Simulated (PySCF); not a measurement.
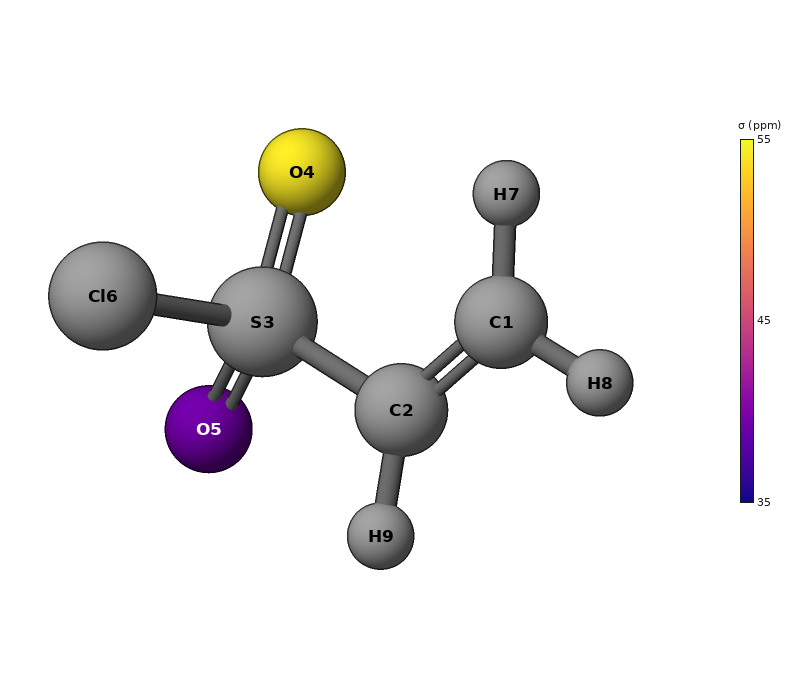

Atoms are coloured by their isotropic NMR shieldings (O only, the others grey). Geometry: a distorted geometry made from a computed GFN2-xTB structure, not a minimum. Properties computed with GIAO PBE0/pcSseg-1 NMR shielding, non-relativistic, gas phase (PySCF 2.14.0).

Give the isotropic NMR shieldings of the O atoms atom by atom.

```csv
atom,σ (ppm)
O4,54.1
O5,39.4
```

Run time: the PBE0/pcSseg-1 NMR shielding run behind this (9 atoms in its input) took 11 s of wall time on one thread of Arm Neoverse V1, with a peak memory of 0.62 GiB. The host was shared with other jobs, which can slow a run.
